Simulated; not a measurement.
Single-point calculation, with input and output: CdSe

CdSe (F-43m, 2 atoms in the cell), set up with DFT, PBE, plane waves, PAW.

The structure was built on a prototype by a generator. The geometry comes from this level: r2SCAN.

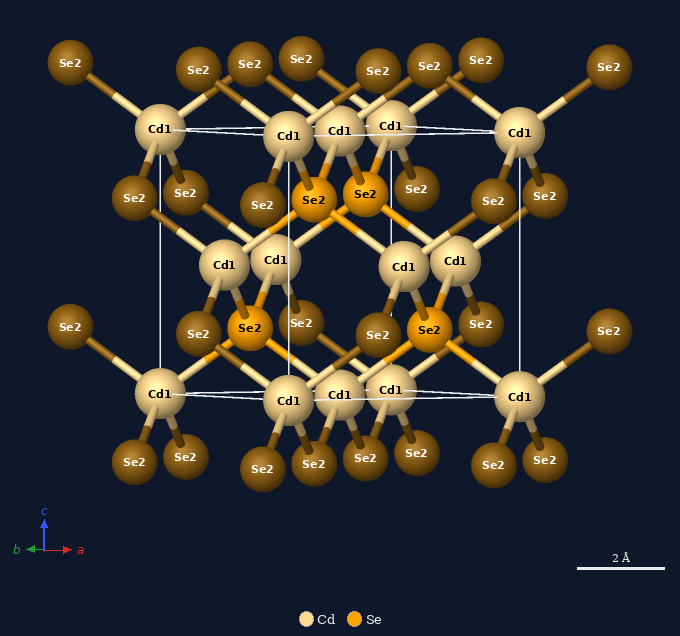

Fig. 1: The structure (ball-and-stick view of the cell 4 times as large as that of the calculation, set on its symmetry axes, seen at an oblique angle; neighbours outside the cell are drawn fainter; atoms are numbered from 1 in the order of the input).

Input
```yaml
crystal:
  lattice:
    - [0.0, 3.0677809647, 3.0677809647]
    - [3.0677809647, 0.0, 3.0677809647]
    - [3.0677809647, 3.0677809647, 0.0]
  atoms:
    - { symbol: Cd, position: [0.0, 0.0, 0.0] }
    - { symbol: Se, position: [0.25, 0.25, 0.25] }
kpoints:
  mp_grid: { grid: [6, 6, 6] }
hamiltonian:
  xc: pbe
scf:
  occupations: { method: fixed }
output:
  optics:
    e_range: [2, 6]
    de: 0.05
    sigma: 0.25
    scissors: 0
    scheme: gaussian
    bands: scf
    eta: 0.1
```

Run as:
```bash
dft run input.yaml --threads 4 --pin off --max-ram 3686MiB --backend cpu --events-out ev --progress --plain --runs-dir out
```

Output
```
Error: YAML parse error: error: line 23 column 5: unknown field `eta`, expected one of e_range, de, sigma, scheme, scissors, drude_damping, nscf_kmesh, kdotp_interpolation, bands, direct_gap_floor, off_mesh_gap_check, smearing_carriers
  --> <input>:23:5
   |
21 |     scheme: gaussian
22 |     bands: scf
23 |     eta: 0.1
   |     ^ unknown field `eta`, expected one of e_range, de, sigma, scheme, scissors, drude_damping, nscf_kmesh, kdotp_interpolation, bands, direct_gap_floor, off_mesh_gap_check, smearing_carriers
24 | checkpoint: { write: ck, compress: false, write_wavefunctions: false,…
   |
```

What the run reported

| quantity | value |
| --- | --- |
| outcome | refused by the program |
| space group (tolerance 0.01 Å) | F-43m (216) |
| hardware | 4 threads of Arm Neoverse N1, 90 GiB of memory available, shared host |

What went wrong

Some settings of this run were drawn to be unusual or wrong. The program refused the input: “YAML parse error: error: line 23 column 5: unknown field `eta`, expected one of e_range, de, sigma, scheme, scissors, drude_damping, nscf_kmesh, kdotp_interpolation, bands, direct_gap_floor, off_mesh_gap_check, smearing_carriers --> <input>:23:5 | 21 | scheme: gaussian 22 | bands: scf 23 | eta: 0.1 | ^ unknown field …”

The run behind this (2 atoms in its input) lasted 0.03 s of wall time on 4 threads of Arm Neoverse N1. The machine was shared, so the time is rough. The program was a development build.
